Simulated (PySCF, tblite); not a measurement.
# C₆H₁₃BrSi: geometry, infrared bands and NMR shifts

Aim: predict the infrared bands and NMR shifts of C₆H₁₃BrSi (`CC[C@]1(Br)C[C@H]([SiH3])C1`).

Programs: tblite 0.8.0 and PySCF 2.14.0, with density-fitted response routines of our own. Each step states its level of theory. These are calculated values for one molecule in the gas phase, unless marked as measured. Atoms are numbered from 0 throughout.

### Step 1. The molecule as given

21 atoms, charge 0, multiplicity 1; geometry from: force field or distance geometry start.

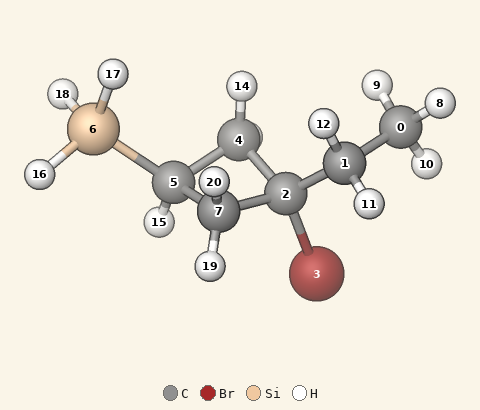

As it starts; carbon grey, bromine red, silicon light orange, hydrogen white, atoms numbered.

### Step 2. Optimising the geometry with GFN2-xTB

What the job is given:

```
{"job": {"kind": "relax", "xc": "GFN2-xTB", "basis": "xTB"}, "charge": 0, "multiplicity": 1}
C      2.701300     0.529500     0.877000
C      1.799000    -0.546100     0.272600
C      0.723700     0.014800    -0.628500
Br     1.464600     0.807100    -2.295300
C     -0.365400     0.913400     0.063200
C     -1.446000     0.184500    -0.781400
Si    -3.079200    -0.203200     0.118300
C     -0.440700    -0.985000    -0.919100
H      3.421300     0.082300     1.568500
H      2.100900     1.266700     1.440400
H      3.253000     1.064800     0.105800
H      2.417300    -1.276200    -0.263600
H      1.339800    -1.101400     1.122100
H     -0.279600     1.990900    -0.130000
H     -0.433800     0.773100     1.143200
H     -1.651300     0.686000    -1.720800
H     -3.923200    -1.099100    -0.703400
H     -2.801900    -0.888000     1.414400
H     -3.831000     1.047500     0.402500
H     -0.430200    -1.469600    -1.900800
H     -0.547700    -1.775000    -0.164800
```

Command:

```sh
> OMP_NUM_THREADS=1 python probes_run.py task.json out
```

One launch serves the whole session: the jobs run in the order shown.

What it wrote:

```text
step      E/eV     max force
  0    -687.80062    1.891
  1    -687.92141    0.880
  2    -687.97453    0.525
  3    -687.99456    0.403
  4    -688.00274    0.271
  5    -688.00803    0.126
  6    -688.01066    0.114
  7    -688.01238    0.149
  8    -688.01416    0.169
  9    -688.01596    0.131
 10    -688.01749    0.091
 11    -688.01867    0.081
 12    -688.01971    0.091
 13    -688.02069    0.083
 14    -688.02155    0.075
 15    -688.02224    0.053
 16    -688.02281    0.068
 17    -688.02326    0.065
 18    -688.02357    0.036
 19    -688.02382    0.036
 20    -688.02410    0.053
 21    -688.02441    0.069
 22    -688.02470    0.054
 23    -688.02491    0.035
 24    -688.02509    0.037
 25    -688.02532    0.046
 26    -688.02559    0.054
 27    -688.02586    0.037
 28    -688.02608    0.038
 29    -688.02626    0.031
 30    -688.02643    0.041
 31    -688.02657    0.033
 32    -688.02667    0.026
 33    -688.02675    0.025
 34    -688.02683    0.019
 35    -688.02690    0.019
 36    -688.02697    0.018
 37    -688.02703    0.017
 38    -688.02711    0.020
 39    -688.02720    0.021
 40    -688.02728    0.020
 41    -688.02735    0.017
 42    -688.02741    0.018
 43    -688.02749    0.023
 44    -688.02761    0.033
 45    -688.02776    0.035
 46    -688.02792    0.033
 47    -688.02808    0.037
 48    -688.02827    0.032
 49    -688.02847    0.033
 50    -688.02865    0.028
 51    -688.02881    0.027
 52    -688.02895    0.028
 53    -688.02908    0.025
 54    -688.02919    0.025
 55    -688.02930    0.027
 56    -688.02942    0.029
 57    -688.02955    0.026
 58    -688.02965    0.020
 59    -688.02972    0.016
 60    -688.02978    0.021
 61    -688.02986    0.026
 62    -688.02999    0.030
 63    -688.03013    0.029
 64    -688.03024    0.017
 65    -688.03031    0.016
 66    -688.03037    0.018
 67    -688.03047    0.030
 68    -688.03061    0.031
 69    -688.03075    0.028
 70    -688.03087    0.028
 71    -688.03097    0.022
 72    -688.03105    0.029
 73    -688.03112    0.022
 74    -688.03117    0.016
 75    -688.03121    0.017
 76    -688.03127    0.016
 77    -688.03135    0.022
 78    -688.03142    0.018
 79    -688.03147    0.016
 80    -688.03151    0.016
 81    -688.03155    0.016
 82    -688.03160    0.016
 83    -688.03166    0.017
 84    -688.03172    0.018
 85    -688.03176    0.018
 86    -688.03182    0.017
 87    -688.03188    0.018
 88    -688.03195    0.018
 89    -688.03203    0.018
 90    -688.03209    0.018
 91    -688.03213    0.017
 92    -688.03216    0.013
 93    -688.03220    0.013
 94    -688.03223    0.011
 95    -688.03225    0.009
```

Along the way: (not every step is listed)

```
step  energy from step 0 (eV)  largest force (eV/Å)
   0                   0.0000                1.8915
   1                  -0.1208                0.8804
   2                  -0.1739                0.5251
   3                  -0.1939                0.4035
   4                  -0.2021                0.2707
   5                  -0.2074                0.1257
   6                  -0.2100                0.1143
   7                  -0.2118                0.1494
   8                  -0.2135                0.1688
  16                  -0.2222                0.0682
  24                  -0.2245                0.0369
  32                  -0.2260                0.0261
  40                  -0.2267                0.0203
  48                  -0.2277                0.0320
  56                  -0.2288                0.0295
  64                  -0.2296                0.0174
  72                  -0.2304                0.0288
  80                  -0.2309                0.0163
  88                  -0.2313                0.0183
  90                  -0.2315                0.0175
  91                  -0.2315                0.0170
  92                  -0.2315                0.0127
  93                  -0.2316                0.0127
  94                  -0.2316                0.0114
  95                  -0.2316                0.0095
```

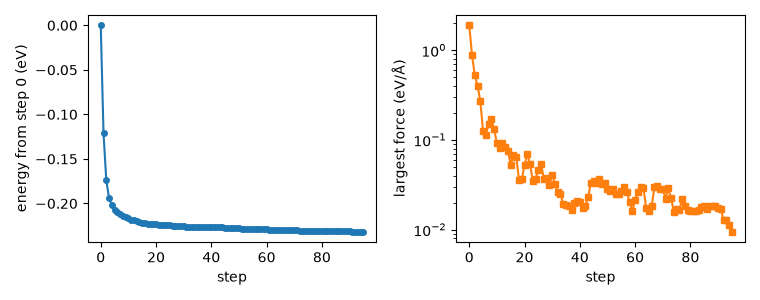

Energy and force, step by step.

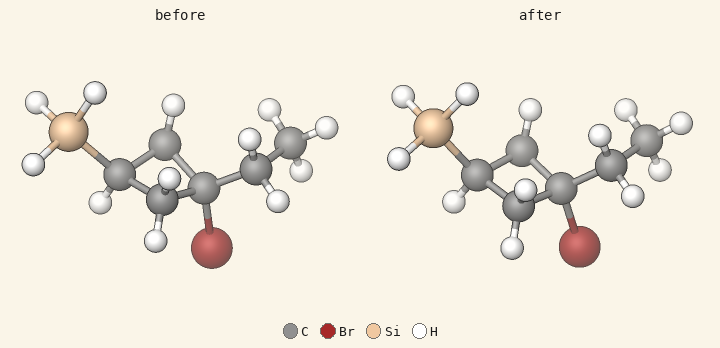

The geometry before (left) and after (right).

Close pairs (by a distance rule), those that changed most:

```
   bond  before (Å)  after (Å)  change (Å)
  C2–C4       1.572      1.533      -0.039
  C2–C7       1.562      1.534      -0.028
Si6–H17       1.492      1.467      -0.025
Si6–H18       1.487      1.462      -0.024
 C1–H12       1.114      1.095      -0.019
Si6–H16       1.480      1.462      -0.018
  C0–H9       1.105      1.088      -0.017
  C4–C5       1.553      1.542      -0.011
```

The end geometry stands in the next job.

### Step 3. Infrared spectrum with GFN2-xTB

What the job is given:

```
{"job": {"kind": "ir", "xc": "GFN2-xTB", "basis": "xTB"}, "charge": 0, "multiplicity": 1}
C      2.614979     0.492999     0.949552
C      1.683048    -0.562410     0.365874
C      0.685113     0.004646    -0.627448
Br     1.670143     0.733933    -2.184301
C     -0.350490     1.008855    -0.109085
C     -1.469766     0.192597    -0.786596
Si    -2.968417    -0.282557     0.277625
C     -0.446778    -0.919879    -1.093095
H      3.278339     0.041588     1.683573
H      2.045343     1.281857     1.436945
H      3.224624     0.942525     0.168878
H      2.270721    -1.343946    -0.124051
H      1.113655    -1.031159     1.174840
H     -0.238679     2.036949    -0.447890
H     -0.406109     1.006963     0.980067
H     -1.789443     0.679697    -1.710037
H     -3.811944    -1.202544    -0.483996
H     -2.471360    -0.945117     1.487822
H     -3.696946     0.932196     0.640403
H     -0.400867    -1.254033    -2.127865
H     -0.544085    -1.796218    -0.450955
```

What it wrote:

```text
mode    cm-1     km/mol
  1      10.5      1.29
  2      96.7      0.05
  3     105.2      0.06
  4     151.6      0.57
  5     176.9      0.55
  6     197.1      0.26
  7     206.8      0.70
  8     297.2      1.29
  9     319.2      2.26
 10     348.7      3.57
 11     422.1      0.52
 12     477.3      1.88
 13     529.7     33.41
 14     547.2     57.57
 15     613.6     35.99
 16     751.0      1.21
 17     768.2    195.65
 18     788.4    186.25
 19     789.5    442.80
 20     828.6     20.58
 21     863.2      3.52
 22     885.3      3.23
 23     984.2     11.79
 24    1011.8      1.90
 25    1041.2      0.75
 26    1049.4      7.01
 27    1062.7      7.05
 28    1077.3      4.61
 29    1092.3      9.61
 30    1132.8     12.85
 31    1163.9     21.35
 32    1205.9      6.11
 33    1225.7      0.06
 34    1249.7     11.38
 35    1256.1      0.73
 36    1264.0     18.69
 37    1286.8      0.31
 38    1334.7      0.56
 39    1419.7      9.05
 40    1470.8      5.27
 41    1478.9      3.95
 42    1485.7      5.01
 43    1499.2      2.91
 44    1501.6      5.48
 45    2243.3    271.84
 46    2279.0    190.89
 47    2283.0    391.34
 48    2947.6     30.89
 49    2959.5     17.22
 50    2968.2     15.60
 51    2978.4     15.54
 52    2981.8     51.03
 53    3010.1     26.65
 54    3011.3     24.64
 55    3031.3     30.30
 56    3037.1     41.92
 57    3042.6     17.76
```

Which atoms move in the most intense modes:

```csv
cm⁻¹,km/mol,atoms
547,57.6,"H18 42 %, H16 28 %, Si6 11 %"
768,195.7,"H16 48 %, H18 46 %"
788,186.2,"H17 57 %, H16 26 %, H18 12 %"
790,442.8,"H17 36 %, H18 33 %, H16 17 %, Si6 11 %"
2243,271.8,H17 97 %
2279,190.9,"H16 50 %, H18 48 %"
2283,391.3,"H18 49 %, H16 47 %"
2982,51.0,"H14 63 %, H20 23 %"
```

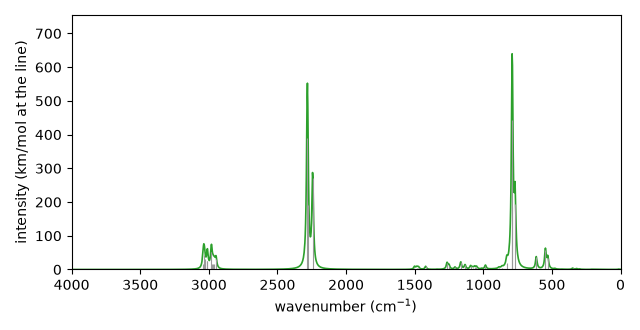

The infrared spectrum from these modes, unscaled. Lines are broadened to a width of 14 cm⁻¹ (Lorentzian).

### Step 4. Nuclear shieldings: PBE0/pcSseg-1

Settings changed since step 3:

```diff
@@ -1,2 +1,2 @@
-{"job": {"kind": "ir", "xc": "GFN2-xTB", "basis": "xTB"}, "charge": 0, "multiplicity": 1}
+{"job": {"kind": "nmr", "xc": "PBE0", "basis": "pcSseg-1"}, "charge": 0, "multiplicity": 1}
 C      2.614979     0.492999     0.949552
```

Method: GIAO PBE0/pcSseg-1 NMR shielding, non-relativistic, gas phase.

What it wrote:

```text
coarse grid: 76960 points
cycle   1  E = -3099.0113093367  dE = -4.819e-01  |g| = 7.740e-01  |ddm| = 4.163e+00
cycle   2  E = -3099.0110306411  dE =  2.787e-04  |g| = 5.280e-01  |ddm| = 7.268e-01
cycle   3  E = -3099.0563640438  dE = -4.533e-02  |g| = 1.519e-01  |ddm| = 4.848e-01
cycle   4  E = -3099.0618407874  dE = -5.477e-03  |g| = 2.969e-02  |ddm| = 1.531e-01
cycle   5  E = -3099.0620047884  dE = -1.640e-04  |g| = 8.911e-03  |ddm| = 3.517e-02
cycle   6  E = -3099.0620239053  dE = -1.912e-05  |g| = 1.611e-03  |ddm| = 9.209e-03
cycle   7  E = -3099.0620242732  dE = -3.679e-07  |g| = 8.361e-04  |ddm| = 2.430e-03
final grid: 162088 points
cycle   8  E = -3099.0620583365  dE =  1.544e-07  |g| = 1.384e-03  |ddm| = 3.907e-03
cycle   9  E = -3099.0620574855  dE =  8.511e-07  |g| = 2.317e-03  |ddm| = 3.747e-03
cycle  10  E = -3099.0620588150  dE = -1.330e-06  |g| = 7.783e-05  |ddm| = 2.347e-03
cycle  11  E = -3099.0620588165  dE = -1.468e-09  |g| = 1.156e-05  |ddm| = 8.771e-05
cycle  12  E = -3099.0620588165  dE = -2.865e-11  |g| = 5.052e-06  |ddm| = 1.906e-05
converged SCF energy = -3099.0620588165

GIAO shielding tensors (ppm)
atom      isotropic    diamagn.    paramagn.     s11        s22        s33       span
  0 C      175.104     245.767     -70.664    163.533    175.364    186.413     22.880
  1 C      142.701     244.769    -102.068    122.812    139.067    166.224     43.413
  2 C      104.674     249.703    -145.029     80.299     90.983    142.740     62.441
  3 Br    1989.124    3124.143   -1135.019   1293.816   1722.820   2950.735   1656.919
  4 C      143.465     247.664    -104.199    115.489    139.669    175.237     59.747
  5 C      178.555     255.158     -76.603    168.266    175.189    192.211     23.945
  6 Si     411.865     879.481    -467.616    366.365    403.059    466.172     99.807
  7 C      140.379     248.181    -107.802    112.449    134.439    174.250     61.801
  8 H       30.724      27.443       3.281     25.885     27.253     39.034     13.148
  9 H       30.816      29.976       0.840     26.174     30.078     36.196     10.023
 10 H       30.119      29.521       0.598     23.783     31.943     34.632     10.849
 11 H       29.736      30.537      -0.801     26.198     28.234     34.778      8.580
 12 H       30.033      31.582      -1.549     25.141     29.845     35.111      9.971
 13 H       28.930      31.740      -2.810     25.186     28.567     33.036      7.851
 14 H       29.511      32.604      -3.093     24.954     30.194     33.385      8.431
 15 H       29.191      31.603      -2.412     24.409     29.434     33.728      9.319
 16 H       27.802      28.282      -0.481     24.096     25.524     33.785      9.690
 17 H       28.108      29.094      -0.986     24.403     27.747     32.174      7.770
 18 H       27.798      28.357      -0.560     24.160     25.502     33.731      9.571
 19 H       28.689      31.777      -3.087     24.404     28.530     33.134      8.730
 20 H       29.420      32.161      -2.741     25.718     29.126     33.416      7.698
```

Run time: 54 s. Hardware: 1 thread of Arm Neoverse V2, shared host; peak memory 1.1 GiB.

The references, computed at this level on geometries of the same kind, shield at (ppm): ¹H TMS 31.72, ¹³C TMS 186.9, ²⁹Si TMS 349.2, ⁷⁹Br HBr 2622. Their shielding less the atom's gives the shift. The references are single molecules in the gas phase. Atoms listed in one row are averaged.

| atoms | environment | σ (ppm) | δ (ppm) | δ scaled to CDCl3 |
| --- | --- | --- | --- | --- |
| C2 | fully substituted sp3 carbon bonded to Br | 104.7 | 82.3 | 63.5 |
| C4, C7 | sp3 CH2 in a ring | 141.9 | 45.0 | 42.0 |
| C1 | sp3 CH2 | 142.7 | 44.2 | 41.2 |
| C0 | methyl carbon | 175.1 | 11.8 | 9.6 |
| C5 | sp3 CH bonded to Si | 178.6 | 8.4 | 6.3 |
| H16, H17, H18 | hydrogen on a silicon bonded to C | 27.90 | 3.81 | – |
| H13, H19 | hydrogen on an sp3 CH2 in a ring | 28.81 | 2.91 | 2.85 |
| H15 | hydrogen on an sp3 CH bonded to Si | 29.19 | 2.53 | 2.49 |
| H14, H20 | hydrogen on an sp3 CH2 in a ring | 29.47 | 2.25 | 2.23 |
| H11, H12 | hydrogen on an sp3 CH2 | 29.88 | 1.83 | 1.83 |
| H8, H9, H10 | hydrogen on a methyl carbon | 30.55 | 1.16 | 1.20 |
| Br3 | bromine bonded to C | 1989 | 633 | – |
| Si6 | silicon bonded to C, 3 H | 411.9 | -62.7 | – |

The scaled column applies a straight-line fit of computed shieldings to shifts measured in CDCl3, with any fitted terms for Cl, Br or S neighbours (root-mean-square error 0.16 ppm for H, 1.9 ppm for C).

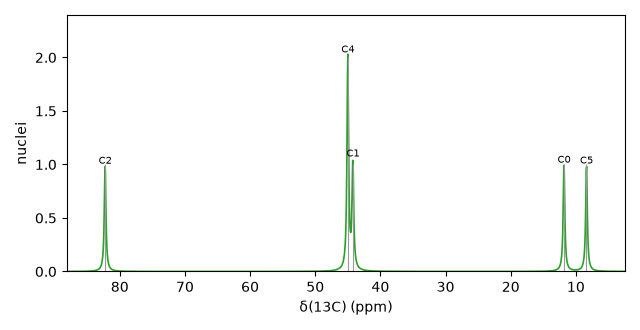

¹³C lines at the computed shifts, without couplings. Lines are broadened to a width of 0.30 ppm (Lorentzian).

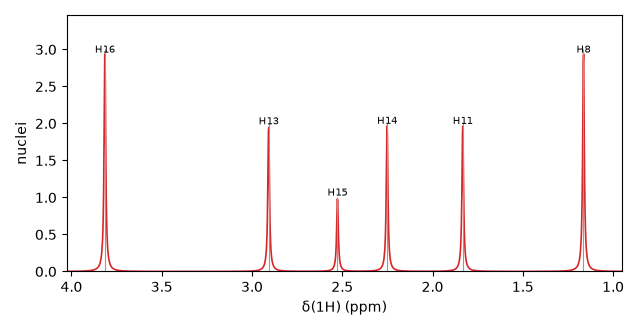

¹H lines at the computed shifts, without couplings. Lines are broadened to a width of 0.01 ppm (Lorentzian).

The run also stored atomic charges by several schemes (e):

```
 atoms  Mulliken    IAO  Hirshfeld  ESP fit
    C0     -0.26  -0.42      -0.12    -0.26
    C1     -0.11  -0.25      -0.08     0.01
    C2     -0.58   0.03       0.05    -0.07
   Br3     -0.11  -0.11      -0.04    -0.11
C4, C7      0.05  -0.26      -0.08    -0.22
    C5     -0.56  -0.38      -0.12    -0.06
   Si6      0.52   0.59       0.31     0.27
```

ESP fit charges:

C0 -0.26; C1 0.01; C2 -0.07; Br3 -0.11; C4 -0.22; C5 -0.06; Si6 0.27; C7 -0.23; H8 0.08; H9 0.08; H10 0.07; H11 0.06; H12 0.07; H13 0.11; H14 0.14; H15 0.10; H16 -0.08; H17 -0.07; H18 -0.09; H19 0.11; H20 0.11

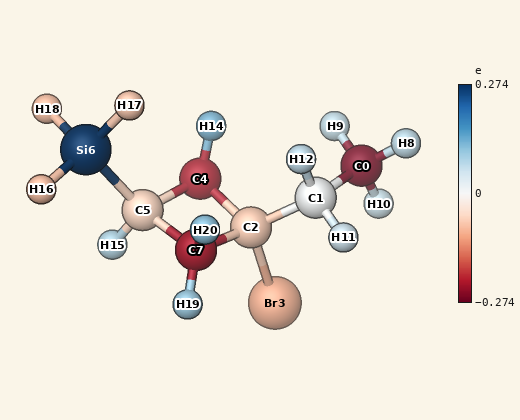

ESP fit charges, as colours on the atoms.

Mayer bond orders: C0–C1 1.06, C1–C2 1.00, C2–Br3 1.00, C2–C4 0.93, C4–C5 1.01, C5–Si6 0.89, C5–C7 1.01, C7–C2 0.94.

Ring of atoms C2, C4, C5, C7: NICS(0) 0.5, NICS(1) -0.2, NICS(1)zz 4.3 ppm (means of both faces).

### Step 5. What came out

| quantity | value |
| --- | --- |
| strongest single infrared mode (GFN2-xTB) | 790 cm⁻¹, 443 km/mol |
| zero-point energy (GFN2-xTB) | 106.1 kcal/mol |
| ¹³C shifts against TMS (PBE0/pcSseg-1, means over atoms taken as alike) | 82.3, 45.0, 44.2, 11.8, 8.4 ppm |
| ¹H shifts against TMS (PBE0/pcSseg-1, means over atoms taken as alike) | 3.81, 2.91, 2.53, 2.25, 1.83, 1.16 ppm |
| ⁷⁹Br shifts against HBr (PBE0/pcSseg-1) | 633 ppm |
| ²⁹Si shifts against TMS (PBE0/pcSseg-1) | -62.7 ppm |

In words: The optimisation took 95 steps and gained 0.232 eV; among the close pairs (by a distance rule), C2–C4 changed most, from 1.572 to 1.533 Å. No mode is imaginary among the 57: a minimum at this level. GFN2-xTB is a fitted tight-binding method: band positions and strengths are rough. Its intensities can rank the bands wrongly. C2 stands next to heavy halogen, whose spin-orbit shielding this run leaves out, so the computed shift lies too far downfield, most of all for carbon beside Br or I. At PBE0/pcSseg-1: The widest tensor belongs to Br3: span 1657 ppm, with a paramagnetic part of -1135 ppm. Spin-orbit coupling is left out, which matters for shieldings and couplings at and beside the heavy atoms.
